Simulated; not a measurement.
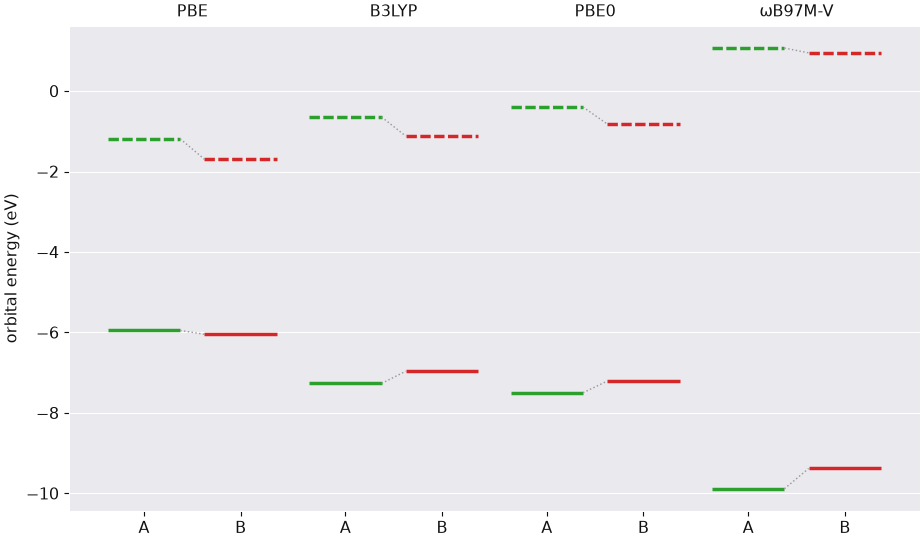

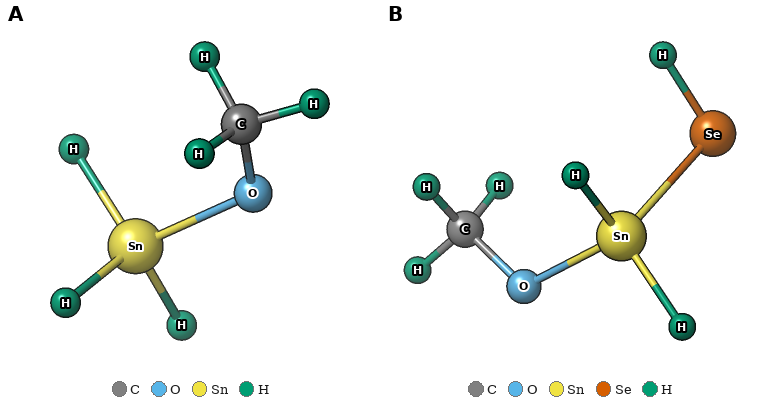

One change: A, CH₆OSn (SMILES C[O][SnH3]), becomes B, CH₆OSeSn (SMILES C[O][SnH2][SeH]). H on Sn is replaced by SeH. HOMO (solid) and LUMO (dashed) computed in def2-TZVPP at PBE0-D4/def2-TZVP geometries, both minima by their frequencies, gas phase. Empty levels above zero depend strongly on the basis.

> What does the change do to HOMO and LUMO?

PBE: the HOMO falls by 0.09 eV, the LUMO falls by 0.51 eV, and the separation goes from 4.76 to 4.35 eV. B3LYP: the HOMO rises by 0.31 eV, the LUMO falls by 0.47 eV, and the separation goes from 6.62 to 5.84 eV. PBE0: the HOMO rises by 0.29 eV, the LUMO falls by 0.42 eV, and the separation goes from 7.10 to 6.39 eV. ωB97M-V: the HOMO rises by 0.50 eV, the LUMO falls by 0.12 eV, and the separation goes from 10.95 to 10.33 eV.

> Do the functionals agree on the effect?

Not on every direction; the HOMO shift lies between −0.09 and 0.50 eV and the LUMO shift between −0.51 and −0.12 eV, while the separations themselves differ by up to 6.2 eV between functionals.

Note: core potentials past krypton; spin-orbit coupling is left out, and with Sn it can shift these values; one conformer of each flexible molecule.
